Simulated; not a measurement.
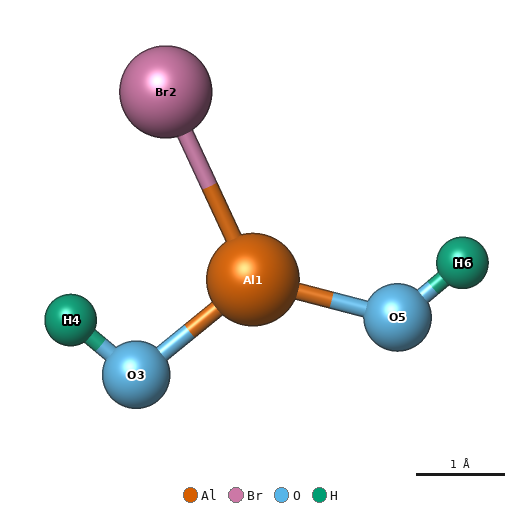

AlH$_{2}$O$_{2}$Br, before the relaxation. A ball-and-stick model, seen face on.

The run was meant to prepare an end point of a later path (reaction) calculation, from a guessed geometry; whether the relaxed structure still is that end point isn't judged here.

Level of theory: UKS PBE/def2-SVPD.

Input
```yaml
crystal:
  periodic: [false, false, false]
  atoms:
    - { symbol: Al, position_ang: [-0.057932, 0.038173, 0.049413] }
    - { symbol: Br, position_ang: [1.943998, -1.076644, -0.564781] }
    - { symbol: O, position_ang: [-0.966422, 0.121141, -1.406905] }
    - { symbol: H, position_ang: [-0.356584, -0.322633, -2.026954] }
    - { symbol: O, position_ang: [-0.544017, 0.644882, 1.569022] }
    - { symbol: H, position_ang: [-0.019043, 0.595081, 2.380105] }
magnetization:
  spin_polarized: true
basis:
  gaussian: { orbitals: def2-SVPD }
hamiltonian:
  xc: pbe
relax:
  f_tol: 0.03
  max_steps: 50
output:
  orbitals: {}
```

Run as
```bash
dft run input.yaml --threads 4 --pin off --max-ram 5120MiB --backend cpu --events-out ev --progress --plain --runs-dir out
```

Predict the outcome.

Answer. H4 moves most after the best rigid fit: 0.45 Å. By element the largest moves are H 0.45 Å, Br 0.42 Å, Al 0.17 Å, O 0.11 Å. Among the contacts that change: Al1–Br2 2.372 → 2.270 Å, Al1–O5 1.707 → 1.716 Å, O3–H4 0.976 → 0.968 Å. Bond angles that change, for instance: Al1–O3–H4 100.7° → 122.5°, Br2–Al1–O3 104.4° → 122.0°, O3–Al1–O5 125.9° → 116.1°. After 5 geometry steps the energy has fallen by 23.6 kJ/mol. The largest force component goes from 0.96 to 0.017 eV/Å. The run took 24 s on 4 threads of Arm Neoverse N1, on a shared host, peak memory 0.22 GiB.

Final geometry:

```xyz
6

Al    0.0787   -0.0396   -0.0066
Br    2.1009   -1.0564   -0.1731
O    -0.9656    0.1340   -1.3573
H    -0.7345   -0.1942   -2.2383
O    -0.4965    0.6007    1.4779
H     0.0170    0.5554    2.2974
```

After the run, drawn alike:

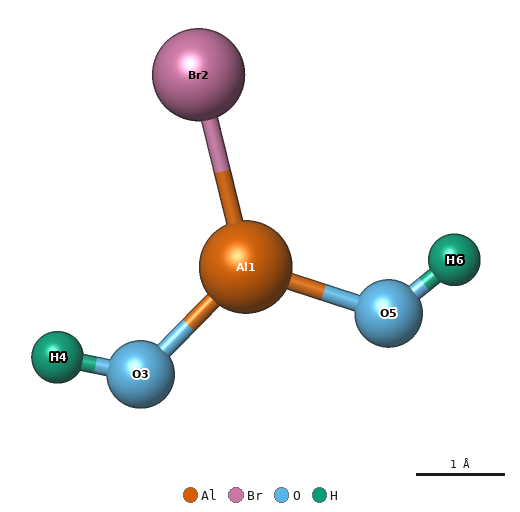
